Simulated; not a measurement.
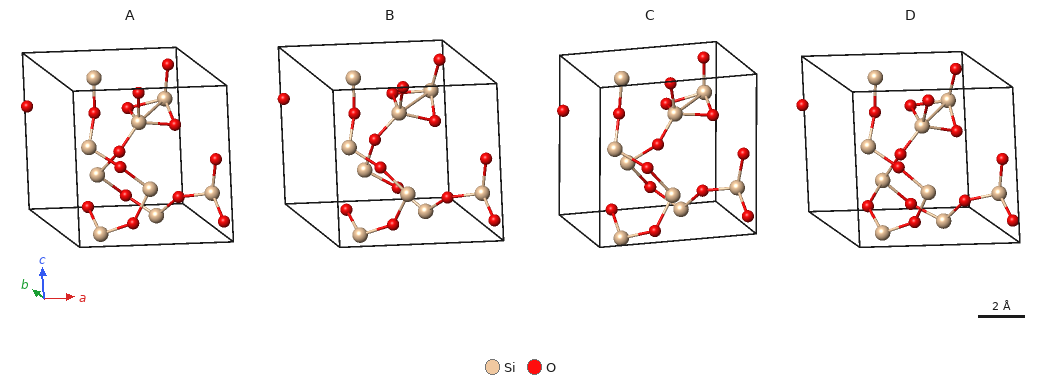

4 geometries from one relaxation of an amorphous cell of composition Si₄O₇ (coarse preliminary run), in shuffled order. Style: ball-and-stick. Shown: the cell of the calculation (origin shifted), slightly off an axis.

Case: the quenched liquid.

The calculation used an electronic-structure code, DFT PBE, scalar-relativistic, plane waves, PAW. Settings: plane-wave cutoff 420 eV; k-point mesh 2 × 2 × 2; occupations gaussian; smearing width 0.1 eV; mesh shifted by (0.5, 0.5, 0.5); no spin polarisation; cell and atoms relaxed; force threshold 0.04 eV/Å; at most 70 steps.

Order the frames from highest to lowest energy.

Answer. C, A, D, B. They are steps 0, 4, 19, 44, at +1.948 eV per cell of the calculation, +0.709 eV per cell of the calculation, +0.104 eV per cell of the calculation relative to the last. After 32 accepted moves (44 points after the start) the energy has fallen by 1.948 eV per cell of the calculation. Largest force component: 2.1 eV/Å at the start, 0.019 eV/Å at the end. The pressure goes from −1.07 to 0.12 GPa. The line search rejected the trial steps at points 8, 11, 13, 15, 22, 28, 34, 42 of the run, counted from 0. At 4 points the geometry stayed and the basis and grid were re-selected for the new cell (energy shift of 0.113 eV per cell of the calculation at most each time). The largest move relative to the cell is that of an O atom, 0.87 Å along [−1 1 0]. By element the largest moves are O 0.87 Å, Si 0.77 Å. The volume changes by +10.7 %, with a 7.085 → 7.311 Å (+3.2 %), b 6.974 → 7.727 Å (+10.8 %), c 7.133 → 6.966 Å (−2.3 %), α 90.6° → 84.8°, β 88.4° → 92.3°, γ 88.9° → 95.6°. Near-neighbour distances that change, for instance: Si–Si 3.266 → 2.533 Å, O–Si 1.768 → 1.663 Å, O–Si 1.736 → 1.647 Å, O–Si 1.746 → 1.675 Å. New near contacts form: Si–Si (3.27 → 2.53 Å). Among the angles between lasting bonds that change: Si–O–Si 152.1° → 168.3°, O–Si–O 126.8° → 111.2°, Si–O–Si 145.1° → 159.9°. Cost: 7.3 min on 2 threads of Arm Neoverse V2, with other jobs on the host, peak memory 0.62 GiB.

Limits of the set-up: the periodic images lie only 7.0 Å apart, so the values are limited by the cell's size.
